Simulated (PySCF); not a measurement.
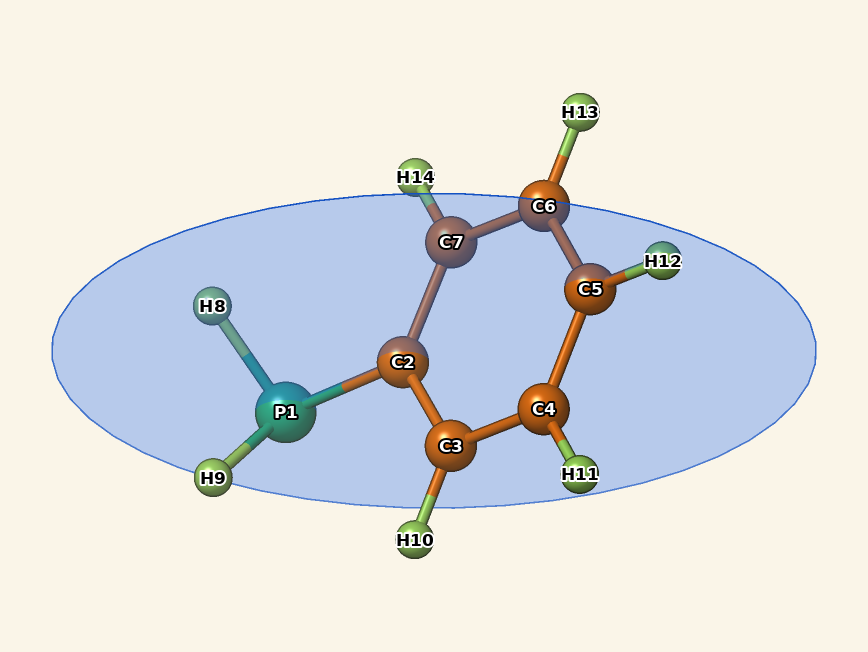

A disc through the centre of mass is drawn in. Atoms fade into the background with distance from the viewer. The computed structure is the end point of a GFN2-xTB optimisation. No frequency run is at hand to confirm it as a minimum.

Q: Is the plane of the disc a mirror plane of the structure?

A: Yes. The reflection leaves P1, C2, C5, H12 in place and moves C3 ↔ C7; C4 ↔ C6; H8 ↔ H9; H10 ↔ H14; H11 ↔ H13. The point group is Cs.

The B3LYP/pcJ-1 indirect spin-spin coupling run behind this (14 atoms in its input) took 2.2 min of wall time on one thread (processor not recorded).
